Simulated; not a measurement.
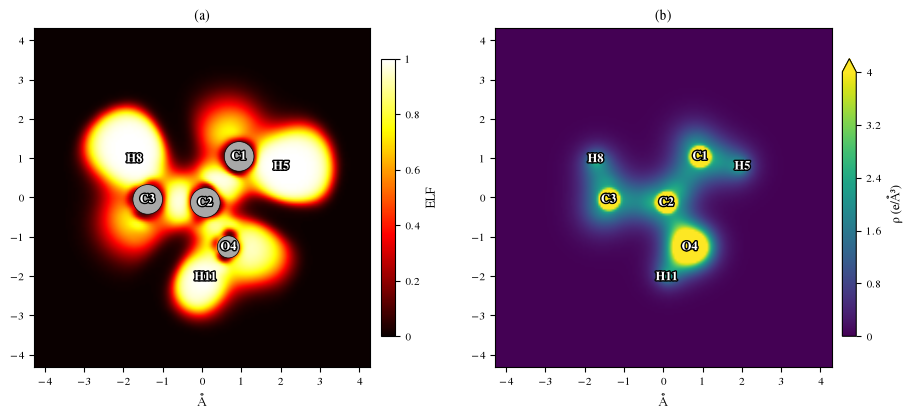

C3H7O (SMILES CC(C)=[OH+]) (charge +1). (a) electron localisation function; (b) total electron density on the plane of atoms C2, O4 and H11. Grey discs cover the atomic cores in the ELF map.

Geometry: PBE0-D4/def2-TZVP.

Level of theory: RKS PBE0-D4/def2-TZVPP.

Input file:

```
crystal:
  periodic: [false, false, false]
  atoms:
    - {symbol: C, position_ang: [-0.409425, 1.164346, -0.683962]}
    - {symbol: C, position_ang: [-0.158242, -0.199036, -0.240050]}
    - {symbol: C, position_ang: [0.606763, -0.519109, 0.971982]}
    - {symbol: O, position_ang: [-0.641333, -1.124330, -0.966220]}
    - {symbol: H, position_ang: [-0.991925, 1.207501, -1.600824]}
    - {symbol: H, position_ang: [-0.910741, 1.705204, 0.129511]}
    - {symbol: H, position_ang: [0.557154, 1.671112, -0.804932]}
    - {symbol: H, position_ang: [0.946383, 0.375344, 1.488138]}
    - {symbol: H, position_ang: [1.473075, -1.136114, 0.702295]}
    - {symbol: H, position_ang: [-0.014437, -1.119019, 1.648508]}
    - {symbol: H, position_ang: [-0.457291, -2.025888, -0.644446]}
basis:
  gaussian: {orbitals: def2-TZVPP}
total_charge: 1
hamiltonian: {xc: pbe0, dispersion: d4}
output: {orbitals: {seedname: orbitals}}
```

Launched as:

```sh
dft run in.yaml --threads 2 --pin off --events-out ev --progress --plain --max-ram 32768MiB --backend cpu
```

Q: Interpret the plot.

A: The section cuts through C, O and H sites. C–O (1.27 Å): ρ is about 2.9 e/Å³ halfway; the ELF peaks at about 0.90 between the atoms; a polar covalent bond. C–C (1.46 Å): ρ is about 1.9 e/Å³ halfway; the ELF peaks at about 1 between the atoms: localised, covalent bonding. O–H (0.97 Å): ρ at the midpoint is about 3.9 e/Å³; the ELF climbs to about 1 towards the hydrogen, as it does in any bond to H (a covalent bond by its length). C–H (1.09 Å): ρ at the midpoint is about 2.1 e/Å³; the ELF climbs to about 1 towards the hydrogen; a covalent bond by its length. The ELF also peaks beside O4, away from the bonds: lone-pair regions.

The PBE0-D4/def2-TZVPP single point behind this (11 atoms in its input) needed 15 s on 2 threads (processor not recorded). The program was a development build.
